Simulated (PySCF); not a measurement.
# Run report: AlCl3F (charge −1), geometry relaxation

The run: geometry relaxation of AlCl3F, charge −1, SMILES [F][Al-]([Cl])([Cl])[Cl]. Method and program: PBE0-D3(BJ)/ma-def2-SVP geometry optimisation, gas phase (PySCF 2.14.0).

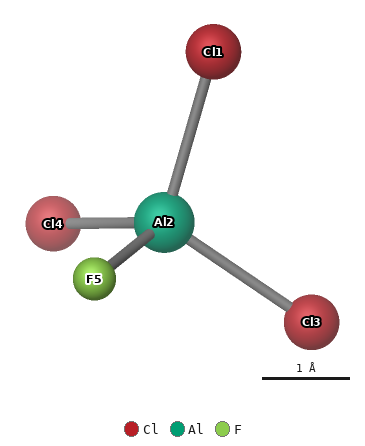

Figure 1. The structure as given in the input (ball-and-stick view, seen at a tilt; atoms are numbered from 1 in the order of the input). Sticks mark near contacts. Bond lengths as drawn: Al–Cl 2.11 Å and Al–F 1.69 Å.

Key numbers:

```json
{"quantity": "outcome", "value": "converged"}
{"quantity": "total energy", "value": "−1722.056437 hartree"}
{"quantity": "point group", "value": "C3v"}
{"quantity": "hardware", "value": "1 CPU thread, shared host"}
{"quantity": "wall time", "value": "20 s"}
{"quantity": "peak memory", "value": "0.42 GiB"}
```

Input file:
```
{"job": {"xc": "PBE0", "basis": "ma-def2-SVP", "d3": "d3bj", "grid": 1, "kind": "geom"}, "charge": -1, "multiplicity": 1}
Cl     1.972134    -0.337804     0.323390
Al     0.050280     0.024208    -0.468212
Cl    -0.672664     1.876195     0.237868
Cl    -1.262168    -1.521182     0.115472
F      0.141803     0.069117    -2.156973
```

The first line tells a small driver script what to run in PySCF; the rest is the geometry in Å.

Launched with:
```bash
OMP_NUM_THREADS=1 python <driver script> task.json out
```

The program's output:
```
step   0  E = -1722.05276912  max force = 0.018812
step   1  E = -1722.05621517  max force = 0.003646
step   2  E = -1722.05642030  max force = 0.001020
step   3  E = -1722.05641524  max force = 0.000713
step   4  E = -1722.05642776  max force = 0.000518
step   5  E = -1722.05643684  max force = 0.000153
optimisation converged
```

Trajectory as extended XYZ (Å, eV, eV/Å), 6 frames, from step=0 to step=5:
```
5
Properties=species:S:1:pos:R:3:forces:R:3 step=0 energy=-46859.44265
Cl    1.9721   -0.3378    0.3234    0.9673  -0.1876   0.3967
Al    0.0503    0.0242   -0.4682    0.0327   0.0152  -0.6840
Cl   -0.6727    1.8762    0.2379   -0.3373   0.9095   0.3297
Cl   -1.2622   -1.5212    0.1155   -0.6587  -0.7321   0.2948
F     0.1418    0.0691   -2.1570   -0.0041  -0.0051  -0.3372
5
Properties=species:S:1:pos:R:3:forces:R:3 step=1 energy=-46859.53642
Cl    2.0428   -0.3669    0.3408   -0.1838   0.0225  -0.1000
Al    0.0532    0.0234   -0.4929   -0.0258  -0.0230   0.1875
Cl   -0.6555    1.9629    0.2353    0.0851  -0.1790  -0.1091
Cl   -1.3305   -1.5370    0.1771    0.1257   0.1761  -0.0711
F     0.1166    0.0287   -2.1924   -0.0013   0.0035   0.0927
5
Properties=species:S:1:pos:R:3:forces:R:3 step=2 energy=-46859.54200
Cl    2.0313   -0.3903    0.3320   -0.0447  -0.0083  -0.0207
Al    0.0522    0.0209   -0.4832   -0.0050  -0.0060   0.0394
Cl   -0.6229    1.9724    0.2037    0.0299  -0.0400  -0.0243
Cl   -1.3481   -1.5017    0.1926    0.0240   0.0525  -0.0049
F     0.1142    0.0098   -2.1808   -0.0042   0.0018   0.0105
5
Properties=species:S:1:pos:R:3:forces:R:3 step=3 energy=-46859.54186
Cl    2.0209   -0.4398    0.3177    0.0242  -0.0218   0.0039
Al    0.0520    0.0192   -0.4803   -0.0005   0.0039  -0.0315
Cl   -0.5646    1.9917    0.1796   -0.0050   0.0367   0.0204
Cl   -1.3797   -1.4505    0.2238   -0.0213  -0.0202   0.0136
F     0.0980   -0.0097   -2.1780    0.0025   0.0014  -0.0064
5
Properties=species:S:1:pos:R:3:forces:R:3 step=4 energy=-46859.54220
Cl    2.0183   -0.4714    0.3030    0.0172  -0.0147  -0.0017
Al    0.0511    0.0203   -0.4804    0.0032   0.0077  -0.0165
Cl   -0.5391    1.9987    0.1890   -0.0049   0.0267   0.0182
Cl   -1.3934   -1.4346    0.2294   -0.0151  -0.0187   0.0079
F     0.0898   -0.0019   -2.1781   -0.0004  -0.0010  -0.0079
5
Properties=species:S:1:pos:R:3:forces:R:3 step=5 energy=-46859.54245
Cl    2.0184   -0.4749    0.3024    0.0012  -0.0043  -0.0064
Al    0.0509    0.0218   -0.4807    0.0002  -0.0030   0.0011
Cl   -0.5400    2.0020    0.1894    0.0051  -0.0011   0.0079
Cl   -1.3939   -1.4350    0.2306   -0.0013   0.0023  -0.0012
F     0.0914   -0.0030   -2.1784   -0.0052   0.0061  -0.0013
```

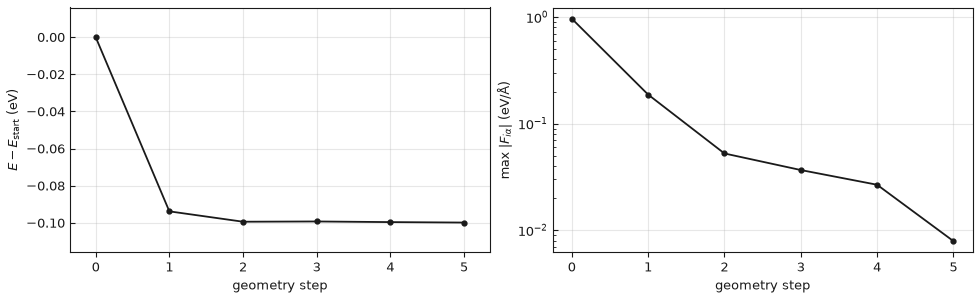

Figure 2. Progress of the relaxation, step by step (steps are counted from 0).

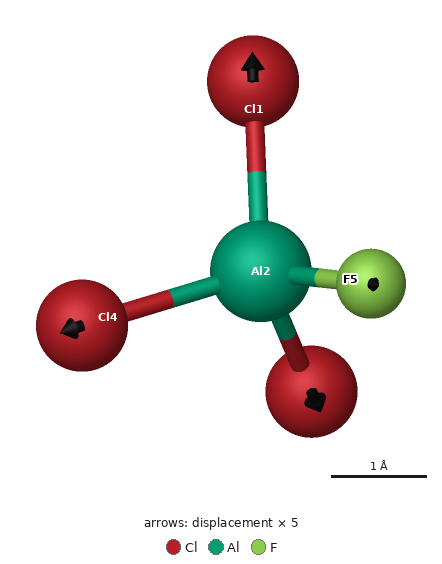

Figure 3. The starting structure with the displacements as black arrows, magnified 5 times (ball-and-stick view, seen at a tilt). The two geometries are laid on each other by the best rigid fit. After 5 geometry steps the energy has fallen by 0.100 eV. The largest force component goes from 0.97 to 0.0079 eV/Å. The atom that moves furthest after the best rigid fit is Cl1 (0.064 Å). Largest moves by element: Cl 0.064 Å, F 0.022 Å, Al 0.015 Å. Among the contacts that change: Cl1–Al2 2.110 → 2.175 Å, Al2–Cl3 2.110 → 2.172 Å, Al2–F5 1.692 → 1.698 Å. (Atoms are counted from 1 in the order of the input.)

Hardware: one thread of Arm Neoverse V2. The machine was shared with other jobs.
